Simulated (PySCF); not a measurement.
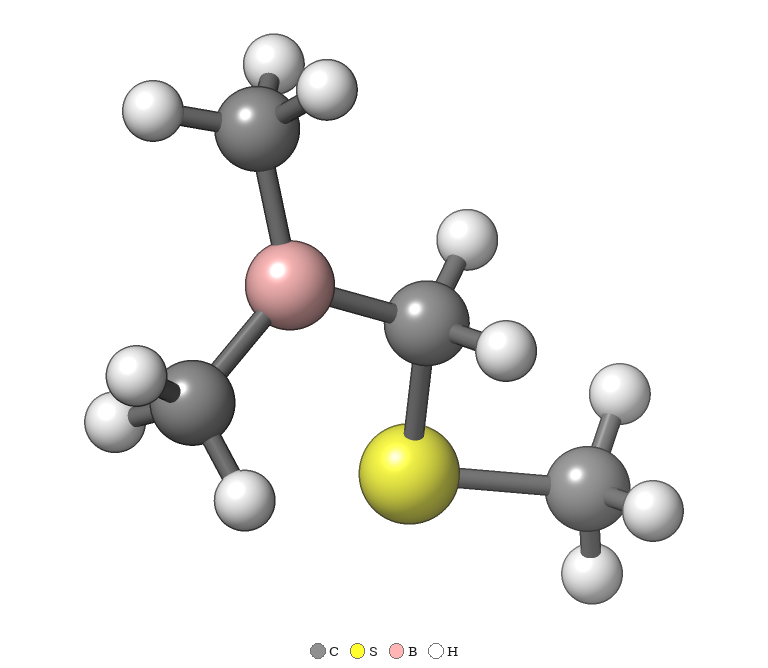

The picture shows a molecular structure as a ball-and-stick model.

The geometry was computed by an optimisation with GFN2-xTB. No frequency run is at hand to confirm it as a minimum.

> Which formula does it have?

C4H11BS, 17 atoms: 4 carbon, 11 hydrogen, 1 boron and 1 sulfur.

> Write the SMILES.

CSCB(C)C

Time and hardware: the B3LYP/pcJ-1 indirect spin-spin coupling run behind this (17 atoms in its input) needed 62 s on one thread of Arm Neoverse V1, with a peak memory of 1.1 GiB. The host was shared with other jobs.
